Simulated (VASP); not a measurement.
**MoH6: geometry relaxation (part 1 of 4)**

The run: geometry relaxation of MoH6 (Pm-3m, 7 atoms in the cell). Method and program: Kohn-Sham DFT of a periodic cell, PBE, VASP PAW PBE potentials, recommended, no spin polarisation (VASP 6.6.1).

The structure was built on a prototype by a generator; it need not be a known phase.

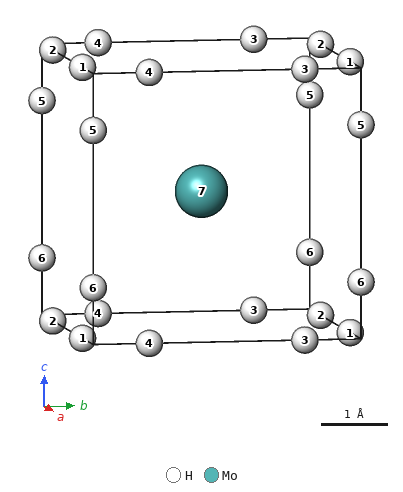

**Figure 1.** The starting structure (ball-and-stick view of the cell of the calculation, seen slightly off an axis; atoms are numbered from 1 in the order of the input).

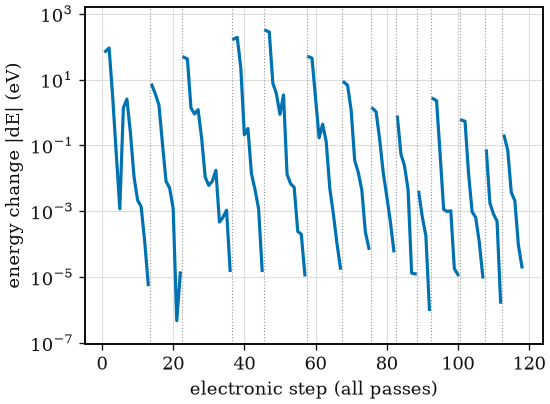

**Figure 2.** Convergence of the self-consistent field: energy change |dE| against the electronic step. Each stretch between dotted lines is the SCF of one geometry step of a relaxation. The 14 ionic steps take 4 to 14 electronic steps each. The density is held fixed in the first few steps, and dE rises again when its update begins.

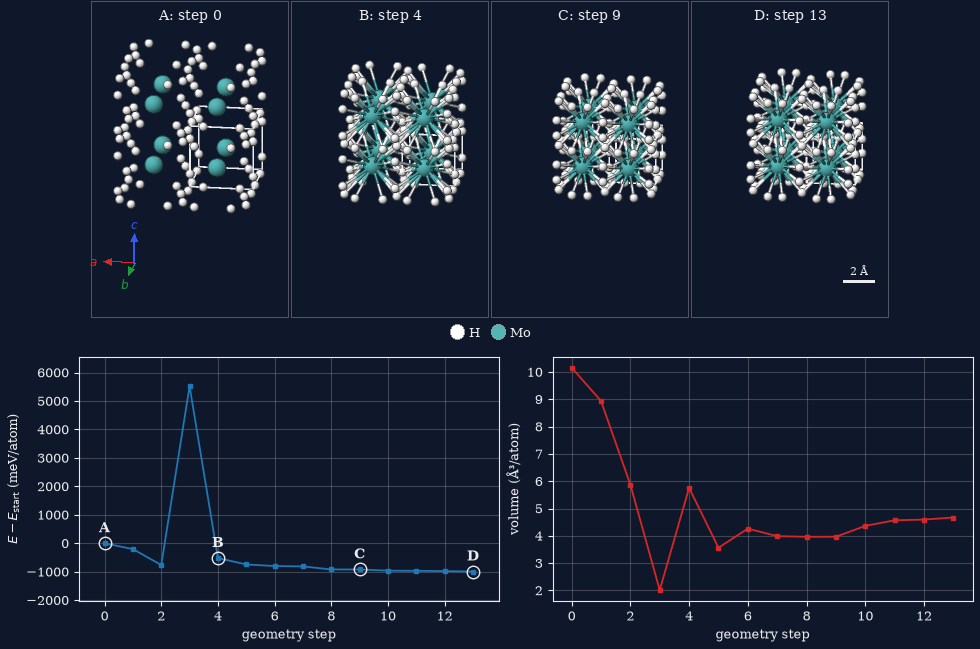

**Figure 3.** Frames of the relaxation (ball-and-stick view of the cell of the calculation, repeated 2 × 2 × 2, seen at an oblique angle) above the curves, on which the letters mark them (steps are counted from 0).

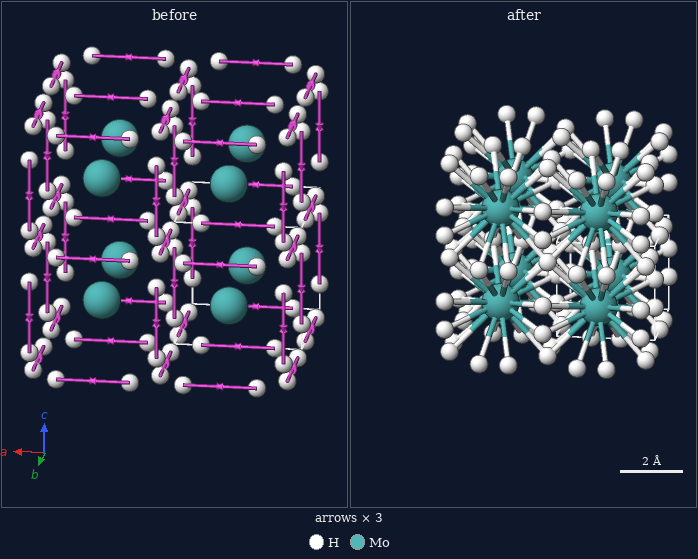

**Figure 4.** Before (left) and after (right) the relaxation, at one scale (ball-and-stick view of the cell of the calculation, repeated 2 × 2 × 2, seen at an oblique angle). The pink arrows give the displacements (without the part carried along by the change of the cell), magnified 3 times. Over 13 geometry steps the energy falls by 993 meV per atom. Largest force component: 1.6 eV/Å at the start, 0.074 eV/Å at the end. The largest moves relative to the cell, 0.45 Å, are those of H1, H2, H3, H4, H5 and H6. Mo stays in place. The drawn cell changes as follows: a = b = c 4.143 → 3.197 Å (−22.8 %); the volume changes by −54.0 %. Among the contacts that change: H1–Mo7 3.167 → 2.311 Å. The space group stays Pm-3m (No. 221). (Atoms are counted from 1 in the order of the input.)

These pictures come from the run below.

**INCAR**
```
PREC = Normal
ENCUT = 520
EDIFF = 1E-4
ISMEAR = 0
SIGMA = 0.15
LREAL = F
LASPH = T
NELM = 60
ALGO = Fast
ISIF = 3
LWAVE = F
LCHARG = F
GGA = PE
IBRION = 2
NSW = 24
EDIFFG = -0.08
KPAR = 2
```

**KPOINTS**
```
regular mesh
0
Gamma
  4 4 4
```

**POSCAR**
```
MoH6
1.0
    4.1431062800      0.0000000000      0.0000000000
    0.0000000000      4.1431062800      0.0000000000
    0.0000000000      0.0000000000      4.1431062800
H Mo
6 1
Direct
    0.7904126700      0.0000000000      0.0000000000
    0.2095873300      0.0000000000      0.0000000000
    0.0000000000      0.7904126700      0.0000000000
    0.0000000000      0.2095873300      0.0000000000
    0.0000000000      0.0000000000      0.7904126700
    0.0000000000      0.0000000000      0.2095873300
    0.5000000000      0.5000000000      0.5000000000
```

Launched with:
```bash
cat potpaw_PBE.64/H/POTCAR potpaw_PBE.64/Mo_sv/POTCAR > POTCAR
mpirun -np 2 vasp_std > vasp.out
```

**OSZICAR**
```
N       E                     dE             d eps       ncg     rms          rms(c)
DAV:   1     0.717966390189E+02    0.71797E+02   -0.11540E+04   360   0.125E+03
DAV:   2    -0.189831044239E+02   -0.90780E+02   -0.89588E+02   352   0.269E+02
DAV:   3    -0.219432346034E+02   -0.29601E+01   -0.27637E+01   396   0.387E+01
DAV:   4    -0.219997515061E+02   -0.56517E-01   -0.56387E-01   286   0.492E+00
DAV:   5    -0.220009174015E+02   -0.11659E-02   -0.11652E-02   372   0.549E-01    0.951E+00
RMM:   6    -0.206456654958E+02    0.13553E+01   -0.21508E+01   288   0.256E+01    0.138E+01
RMM:   7    -0.180997041859E+02    0.25460E+01   -0.37112E+00   283   0.138E+01    0.266E+00
RMM:   8    -0.178681804974E+02    0.23152E+00   -0.37869E-01   286   0.294E+00    0.762E-01
RMM:   9    -0.178790795365E+02   -0.10899E-01   -0.65126E-02   292   0.133E+00    0.682E-01
RMM:  10    -0.178769239872E+02    0.21555E-02   -0.35195E-02   292   0.920E-01    0.285E-01
RMM:  11    -0.178755685964E+02    0.13554E-02   -0.39359E-03   280   0.485E-01    0.654E-02
RMM:  12    -0.178756873803E+02   -0.11878E-03   -0.11533E-03   243   0.220E-01    0.567E-02
RMM:  13    -0.178756931458E+02   -0.57654E-05   -0.16348E-04   175   0.939E-02
   1 F= -.17875693E+02 E0= -.17820015E+02  d E =-.178757E+02
       N       E                     dE             d eps       ncg     rms          rms(c)
DAV:   1    -0.246809100587E+02   -0.68052E+01   -0.11880E+02   286   0.108E+02    0.140E+01
RMM:   2    -0.210674164622E+02    0.36135E+01   -0.27709E+01   280   0.401E+01    0.723E+00
RMM:   3    -0.193987799153E+02    0.16686E+01   -0.17822E+00   281   0.963E+00    0.308E+00
RMM:   4    -0.192920816653E+02    0.10670E+00   -0.10205E+00   285   0.811E+00    0.106E+00
RMM:   5    -0.193000884057E+02   -0.80067E-02   -0.12433E-01   299   0.258E+00    0.455E-01
RMM:   6    -0.193051398633E+02   -0.50515E-02   -0.24989E-02   294   0.124E+00    0.230E-01
RMM:   7    -0.193039534977E+02    0.11864E-02   -0.48361E-03   280   0.578E-01    0.726E-02
RMM:   8    -0.193039539600E+02   -0.46224E-06   -0.10154E-03   219   0.232E-01    0.467E-02
RMM:   9    -0.193039408864E+02    0.13074E-04   -0.23117E-04   180   0.138E-01
   2 F= -.19303941E+02 E0= -.19256150E+02  d E =-.142825E+01
       N       E                     dE             d eps       ncg     rms          rms(c)
DAV:   1    -0.671202915230E+02   -0.47816E+02   -0.11020E+03   280   0.324E+02    0.508E+01
RMM:   2    -0.250768665584E+02    0.42043E+02   -0.12178E+02   281   0.982E+01    0.123E+01
RMM:   3    -0.237089983485E+02    0.13679E+01   -0.21771E+01   281   0.367E+01    0.114E+01
RMM:   4    -0.246016321459E+02   -0.89263E+00   -0.60885E+00   283   0.192E+01    0.735E+00
RMM:   5    -0.233886996445E+02    0.12129E+01   -0.10416E+00   282   0.107E+01    0.416E+00
RMM:   6    -0.232256534278E+02    0.16305E+00   -0.97168E-01   287   0.809E+00    0.103E+00
RMM:   7    -0.232363683527E+02   -0.10715E-01   -0.47866E-01   290   0.404E+00    0.917E-01
RMM:   8    -0.232423842704E+02   -0.60159E-02   -0.39442E-02   285   0.159E+00    0.102E+00
RMM:   9    -0.232342889391E+02    0.80953E-02   -0.46776E-03   271   0.585E-01    0.887E-01
RMM:  10    -0.232170692700E+02    0.17220E-01   -0.25117E-02   316   0.109E+00    0.357E-01
RMM:  11    -0.232166061449E+02    0.46313E-03   -0.10946E-03   254   0.211E-01    0.295E-01
RMM:  12    -0.232159601101E+02    0.64603E-03   -0.47154E-04   200   0.160E-01    0.223E-01
RMM:  13    -0.232149000720E+02    0.10600E-02   -0.28816E-03   311   0.355E-01    0.317E-02
RMM:  14    -0.232148844592E+02    0.15613E-04   -0.10550E-04   164   0.763E-02
   3 F= -.23214884E+02 E0= -.23197773E+02  d E =-.533919E+01
       N       E                     dE             d eps       ncg     rms          rms(c)
DAV:   1    -0.193740947286E+03   -0.17053E+03   -0.50656E+03   280   0.720E+02    0.340E+02
RMM:   2    -0.246480052668E+01    0.19128E+03   -0.38297E+02   284   0.242E+02    0.439E+01
RMM:   3     0.202643247547E+02    0.22729E+02   -0.86004E+01   281   0.995E+01    0.589E+01
RMM:   4     0.204725761774E+02    0.20825E+00   -0.99086E+00   281   0.394E+01    0.648E+00
RMM:   5     0.207958673417E+02    0.32329E+00   -0.21647E+00   281   0.170E+01    0.247E+00
RMM:   6     0.207824192998E+02   -0.13448E-01   -0.39836E-01   282   0.650E+00    0.163E+00
RMM:   7     0.207779523328E+02   -0.44670E-02   -0.23820E-02   283   0.181E+00    0.437E-01
RMM:   8     0.207767771826E+02   -0.11752E-02   -0.48402E-03   265   0.752E-01    0.652E-02
RMM:   9     0.207767616287E+02   -0.15554E-04   -0.83147E-04   211   0.298E-01
   4 F= 0.20776762E+02 E0= 0.20783994E+02  d E =0.386525E+02
       N       E                     dE             d eps       ncg     rms          rms(c)
DAV:   1    -0.289516708827E+03   -0.31029E+03   -0.56319E+03   296   0.743E+02    0.489E+02
RMM:   2    -0.125443856155E+02    0.27697E+03   -0.40701E+02   312   0.190E+02    0.247E+02
RMM:   3    -0.203547043662E+02   -0.78103E+01   -0.70201E+01   300   0.550E+01    0.201E+02
RMM:   4    -0.240397131223E+02   -0.36850E+01   -0.10784E+01   280   0.225E+01    0.424E+01
RMM:   5    -0.249102501884E+02   -0.87054E+00   -0.12179E+00   281   0.813E+00    0.496E+01
RMM:   6    -0.215197717474E+02    0.33905E+01   -0.60895E+00   314   0.178E+01    0.349E+00
RMM:   7    -0.215329186560E+02   -0.13147E-01   -0.46185E-01   287   0.437E+00    0.114E+00
RMM:   8    -0.215262093118E+02    0.67093E-02   -0.55598E-02   283   0.203E+00    0.268E+00
RMM:   9    -0.215209160261E+02    0.52933E-02   -0.13359E-02   280   0.948E-01    0.331E-01
RMM:  10    -0.215211567175E+02   -0.24069E-03   -0.27703E-03   286   0.410E-01    0.124E-01
RMM:  11    -0.215209601522E+02    0.19657E-03   -0.63807E-04   220   0.201E-01    0.248E-02
RMM:  12    -0.215209716303E+02   -0.11478E-04   -0.10291E-04   163   0.846E-02
   5 F= -.21520972E+02 E0= -.21490221E+02  d E =-.364528E+01
       N       E                     dE             d eps       ncg     rms          rms(c)
DAV:   1    -0.711306252836E+02   -0.49610E+02   -0.12856E+03   286   0.370E+02    0.909E+01
RMM:   2    -0.262374823796E+02    0.44893E+02   -0.11270E+02   282   0.105E+02    0.139E+01
RMM:   3    -0.234804863923E+02    0.27570E+01   -0.18621E+01   280   0.380E+01    0.179E+01
RMM:   4    -0.236489709560E+02   -0.16848E+00   -0.38063E+00   280   0.179E+01    0.541E+00
RMM:   5    -0.232106649794E+02    0.43831E+00   -0.68438E-01   283   0.953E+00    0.233E+00
RMM:   6    -0.230822444388E+02    0.12842E+00   -0.47865E-01   280   0.641E+00    0.117E+00
RMM:   7    -0.230772685039E+02    0.49759E-02   -0.99492E-02   281   0.259E+00    0.558E-01
RMM:   8    -0.230780876839E+02   -0.81918E-03   -0.78463E-03   279   0.104E+00    0.251E-01
RMM:   9    -0.230781957136E+02   -0.10803E-03   -0.16741E-03   225   0.394E-01    0.703E-02
RMM:  10    -0.230782140572E+02   -0.18344E-04   -0.25932E-04   174   0.164E-01
   6 F= -.23078214E+02 E0= -.23067482E+02  d E =-.520252E+01
       N       E                     dE             d eps       ncg     rms          rms(c)
DAV:   1    -0.313534341236E+02   -0.82752E+01   -0.19639E+02   292   0.167E+02    0.193E+01
RMM:   2    -0.246762304396E+02    0.66772E+01   -0.27740E+01   280   0.476E+01    0.114E+01
RMM:   3    -0.234860162006E+02    0.11902E+01   -0.19727E+00   280   0.116E+01    0.834E+00
RMM:   4    -0.234514451306E+02    0.34571E-01   -0.60427E-01   281   0.714E+00    0.344E+00
RMM:   5    -0.234665028343E+02   -0.15058E-01   -0.98730E-02   282   0.289E+00    0.115E+00
RMM:   6    -0.234708865709E+02   -0.43837E-02   -0.14304E-02   283   0.106E+00    0.225E-01
RMM:   7    -0.234711164223E+02   -0.22985E-03   -0.23929E-03   241   0.442E-01    0.106E-01
RMM:   8    -0.234711898926E+02   -0.73470E-04   -0.25753E-04   184   0.151E-01
   7 F= -.23471190E+02 E0= -.23452970E+02  d E =-.559550E+01
       N       E                     dE             d eps       ncg     rms          rms(c)
DAV:   1    -0.247897430380E+02   -0.13186E+01   -0.27408E+01   304   0.587E+01    0.113E+01
RMM:   2    -0.237335086373E+02    0.10562E+01   -0.50258E+00   281   0.198E+01    0.268E+00
RMM:   3    -0.235758570798E+02    0.15765E+00   -0.29548E-01   280   0.469E+00    0.103E+00
RMM:   4    -0.235605027021E+02    0.15354E-01   -0.11460E-01   281   0.325E+00    0.655E-01
RMM:   5    -0.235633816275E+02   -0.28789E-02   -0.14936E-02   283   0.109E+00    0.313E-01
RMM:   6    -0.235638844533E+02   -0.50283E-03   -0.19540E-03   254   0.394E-01    0.323E-02
RMM:   7    -0.235639460416E+02   -0.61588E-04   -0.47301E-04   184   0.186E-01
   8 F= -.23563946E+02 E0= -.23549733E+02  d E =-.568825E+01
       N       E                     dE             d eps       ncg     rms          rms(c)
DAV:   1    -0.242835943296E+02   -0.71971E+00   -0.60379E+01   286   0.508E+01    0.399E+00
RMM:   2    -0.243376905698E+02   -0.54096E-01   -0.17076E+00   280   0.869E+00    0.190E+00
RMM:   3    -0.243138753196E+02    0.23815E-01   -0.72351E-02   281   0.228E+00    0.727E-01
RMM:   4    -0.243094061764E+02    0.44691E-02   -0.14674E-02   282   0.913E-01    0.103E-01
RMM:   5    -0.243094191581E+02   -0.12982E-04   -0.11175E-03   260   0.331E-01    0.401E-02
RMM:   6    -0.243094314389E+02   -0.12281E-04   -0.18502E-04   166   0.109E-01
   9 F= -.24309431E+02 E0= -.24304108E+02  d E =-.745485E+00
       N       E                     dE             d eps       ncg     rms          rms(c)
DAV:   1    -0.243131529629E+02   -0.37338E-02   -0.60326E-01   280   0.505E+00    0.290E-01
RMM:   2    -0.243138082403E+02   -0.65528E-03   -0.13285E-02   222   0.767E-01    0.169E-01
RMM:   3    -0.243136297789E+02    0.17846E-03   -0.87324E-04   215   0.210E-01    0.196E-02
RMM:   4    -0.243136307999E+02   -0.10210E-05   -0.48000E-05   152   0.585E-02
  10 F= -.24313631E+02 E0= -.24309678E+02  d E =-.749685E+00
       N       E                     dE             d eps       ncg     rms          rms(c)
DAV:   1    -0.269326775611E+02   -0.26190E+01   -0.51633E+01   280   0.833E+01    0.102E+01
RMM:   2    -0.246662591087E+02    0.22664E+01   -0.85237E+00   280   0.250E+01    0.333E+00
RMM:   3    -0.246116716400E+02    0.54587E-01   -0.50364E-01   282   0.505E+00    0.210E+00
RMM:   4    -0.246127856774E+02   -0.11140E-02   -0.20536E-01   286   0.403E+00    0.460E-01
RMM:   5    -0.246137540419E+02   -0.96836E-03   -0.18182E-02   281   0.132E+00    0.232E-01
RMM:   6    -0.246147772449E+02   -0.10232E-02   -0.40468E-03   273   0.604E-01    0.899E-02
RMM:   7    -0.246147949888E+02   -0.17744E-04   -0.11398E-03   216   0.271E-01    0.319E-02
RMM:   8    -0.246148066390E+02   -0.11650E-04   -0.11780E-04   162   0.110E-01
  11 F= -.24614807E+02 E0= -.24608713E+02  d E =-.301176E+00
       N       E                     dE             d eps       ncg     rms          rms(c)
DAV:   1    -0.251983760382E+02   -0.58358E+00   -0.12172E+01   280   0.394E+01    0.515E+00
RMM:   2    -0.246602873075E+02    0.53809E+00   -0.21038E+00   281   0.121E+01    0.113E+00
RMM:   3    -0.246467413788E+02    0.13546E-01   -0.10111E-01   283   0.241E+00    0.629E-01
RMM:   4    -0.246457906199E+02    0.95076E-03   -0.37929E-02   284   0.167E+00    0.151E-01
RMM:   5    -0.246464289218E+02   -0.63830E-03   -0.43736E-03   268   0.575E-01    0.762E-02
RMM:   6    -0.246465436715E+02   -0.11475E-03   -0.78093E-04   205   0.244E-01    0.202E-02
RMM:   7    -0.246465536049E+02   -0.99334E-05   -0.11681E-04   172   0.923E-02
  12 F= -.24646554E+02 E0= -.24639018E+02  d E =-.332923E+00
       N       E                     dE             d eps       ncg     rms          rms(c)
DAV:   1    -0.247140047636E+02   -0.67461E-01   -0.11468E+00   292   0.850E+00    0.713E-01
RMM:   2    -0.247157392280E+02   -0.17345E-02   -0.10694E-01   280   0.208E+00    0.330E-01
RMM:   3    -0.247149242744E+02    0.81495E-03   -0.74057E-03   273   0.471E-01    0.172E-01
RMM:   4    -0.247144360728E+02    0.48820E-03   -0.10506E-03   272   0.297E-01    0.225E-02
RMM:   5    -0.247144377705E+02   -0.16977E-05   -0.11961E-04   163   0.968E-02
  13 F= -.24714438E+02 E0= -.24698988E+02  d E =-.678842E-01
       N       E                     dE             d eps       ncg     rms          rms(c)
DAV:   1    -0.249058143081E+02   -0.19138E+00   -0.87443E+00   280   0.257E+01    0.206E+00
RMM:   2    -0.248346612035E+02    0.71153E-01   -0.44112E-01   280   0.615E+00    0.667E-01
RMM:   3    -0.248309661813E+02    0.36950E-02   -0.26136E-02   286   0.128E+00    0.375E-01
RMM:   4    -0.248289113121E+02    0.20549E-02   -0.69745E-03   282   0.792E-01    0.832E-02
RMM:   5    -0.248290033675E+02   -0.92055E-04   -0.12018E-03   210   0.256E-01    0.487E-02
RMM:   6    -0.248289834385E+02    0.19929E-04   -0.13658E-04   161   0.982E-02
  14 F= -.24828983E+02 E0= -.24809539E+02  d E =-.182430E+00
```

**Parts of OUTCAR**
```
PREC = Normal
   ENCUT = 520
   EDIFF = 1E-4
   ISMEAR = 0
   LREAL = F
   LASPH = T
   NELM = 60
   ISIF = 3
   GGA = PE
   IBRION = 2
   NSW = 24
   EDIFFG = -0.08

 ion  position               nearest neighbor table
   1  0.790  0.000  0.000-
   2  0.210  0.000  0.000-
   3  0.000  0.790  0.000-
   4  0.000  0.210  0.000-
   5  0.000  0.000  0.790-
   6  0.000  0.000  0.210-
   7  0.500  0.500  0.500-

  LATTYP: Found a simple cubic cell.
 ALAT       =     4.1431062800

  Lattice vectors:

 A1 = (   4.1431062800,   0.0000000000,   0.0000000000)
 A2 = (   0.0000000000,   4.1431062800,   0.0000000000)
 A3 = (   0.0000000000,   0.0000000000,   4.1431062800)

Analysis of symmetry for initial positions (statically):
=====================================================================
 Subroutine PRICEL returns:
 Original cell was already a primitive cell.

 Routine SETGRP: Setting up the symmetry group for a
 simple cubic supercell.

 Subroutine GETGRP returns: Found 48 space group operations
 (whereof 48 operations were pure point group operations)
 out of a pool of 48 trial point group operations.

The static configuration has the point symmetry O_h .

Analysis of symmetry for dynamics (positions and initial velocities):
=====================================================================
 Subroutine PRICEL returns:
 Original cell was already a primitive cell.

 Routine SETGRP: Setting up the symmetry group for a
 simple cubic supercell.

 Subroutine GETGRP returns: Found 48 space group operations
 (whereof 48 operations were pure point group operations)
 out of a pool of 48 trial point group operations.

The dynamic configuration has the point symmetry O_h .

 Subroutine INISYM returns: Found 48 space group operations
 (whereof 48 operations are pure point group operations),
 and found     1 'primitive' translations

----------------------------------------------------------------------------------------

                                     Primitive cell

  volume of cell :      71.1178

  direct lattice vectors                    reciprocal lattice vectors
     4.143106280  0.000000000  0.000000000     0.241364795  0.000000000  0.000000000
     0.000000000  4.143106280  0.000000000     0.000000000  0.241364795  0.000000000
     0.000000000  0.000000000  4.143106280     0.000000000  0.000000000  0.241364795

  length of vectors
     4.143106280  4.143106280  4.143106280     0.241364795  0.241364795  0.241364795

  position of ions in fractional coordinates (direct lattice)
     0.790412670  0.000000000  0.000000000
     0.209587330  0.000000000  0.000000000
     0.000000000  0.790412670  0.000000000
     0.000000000  0.209587330  0.000000000
     0.000000000  0.000000000  0.790412670
     0.000000000  0.000000000  0.209587330
     0.500000000  0.500000000  0.500000000

  ion indices of the primitive-cell ions
   primitive index   ion index
                 1           1
                 2           2
                 3           3
                 4           4
                 5           5
                 6           6
                 7           7

----------------------------------------------------------------------------------------

 KPOINTS: regular mesh

Automatic generation of k-mesh.
 Grid dimensions read from file:
 generate k-points for:    4    4    4

 Generating k-lattice:
```

Time and hardware: the PBE cell relaxation behind this (7 atoms in its input) took 28 s of wall time on 2 MPI ranks of AMD EPYC 9R45 (Zen 5). The host was shared with other jobs, which can slow a run.
